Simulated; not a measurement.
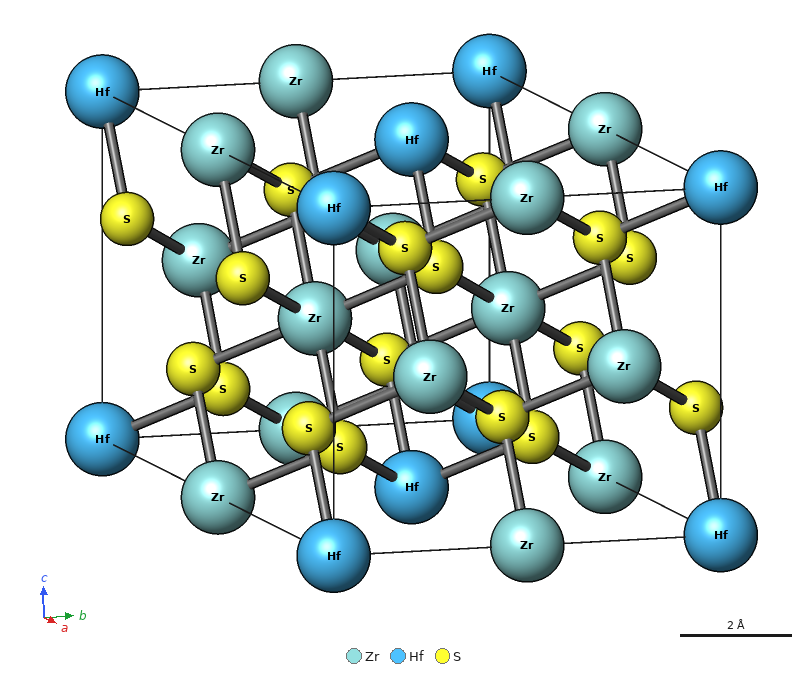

Ball-and-stick drawing of the structure, looking slightly off an axis. Lines trace the edges of the conventional unit cell.

HfZr3S8, space group C2/m (No. 12), a = 13.539 Å, b = 7.355 Å, c = 6.367 Å, α = 90.00°, β = 90.01°, γ = 90.00°. The structure comes from a structure type filled with these elements by a generator (whether the compound takes this form wasn't checked). Earlier steps of the study, as a rule a relaxation of our own, may have changed the cell and positions, so they can lie some per cent off the listed ones. It went into a calculation with the program.

This one geometry was computed with an electronic-structure code (DFT, plane waves, PAW) at three levels of theory: r2SCAN, LDA and PBE.

> Which level gives the highest pressure at this volume, and what does that say about its equilibrium volume?

Highest: PBE (0.0 GPa), which points to the largest equilibrium volume. Lowest, with the smallest volume: LDA (-4.4 GPa). Levels within 0.5 GPa of each other can't be told apart.

> How does the band gap change with the level of theory?

LDA: a gap of 1.00 eV, indirect; PBE: a gap of 1.13 eV, indirect; r2SCAN: a gap of 1.46 eV, indirect.

> Collect the results in a table.

| level | cutoff (eV) | k-mesh of the run's cell | gap (eV) | pressure (GPa) |
| --- | --- | --- | --- | --- |
| r2SCAN | 500 | 4×4×4 | 1.46 | -0.6 |
| LDA | 420 | 4×4×4 | 1.00 | -4.4 |
| PBE | 420 | 4×4×4 | 1.13 | 0.0 |

Gaps are taken on the k-mesh, the band path or extra points of each run.

Wall times with 12 atoms in the input: LDA single point, 59 s; PBE single point, 61 s; r2SCAN single point, 97 s. They ran on 4 threads of Arm Neoverse V2. Launch command: `dft run input.yaml --threads 4 --pin off --max-ram 8192MiB --backend cpu --events-out ev --progress --plain --runs-dir out`. Each time covers all that its run computed. The hosts were shared with other jobs. The program was a development build.
